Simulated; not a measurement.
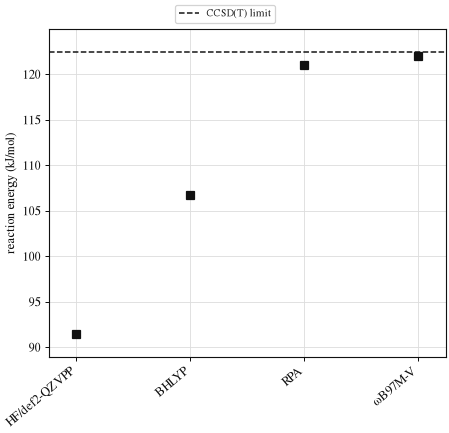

Electronic reaction energy of C₂H₁₀BNSi (CBN[SiH2]C) + H₂ ([H][H]) → CH₅B (BC) + CH₇NSi (C[SiH2]N) (SMILES in brackets) at several levels (functionals in def2-TZVPP unless a basis is named), isolated molecules at PBE0-D4 triple-zeta geometries, minima by their frequencies, no zero-point or thermal terms. The line is frozen-core CCSD(T) at the basis limit (MP2 extrapolated from triple and quadruple zeta, plus CCSD(T) less MP2 in a smaller set). RPA holds a correlation term that converges slowly with the basis, so part of the distance to the limit is basis error. No dispersion term is added to BHLYP.

Which level comes closest to the line (CCSD(T) limit), and which misses most?

Closest ωB97M-V (121.9 kJ/mol), against 122.5 kJ/mol; farthest HF/def2-QZVPP (91.4 kJ/mol).

What do zero-point energy and temperature add?

Zero-point change 9.9 kJ/mol; at 298.15 K and 1 bar the CCSD(T) limit plus thermal terms gives an enthalpy of reaction of 130.2 and a free energy of 113.1 kJ/mol (harmonic PBE0-D4 modes, ideal gas).

Note: one conformer of each flexible molecule.
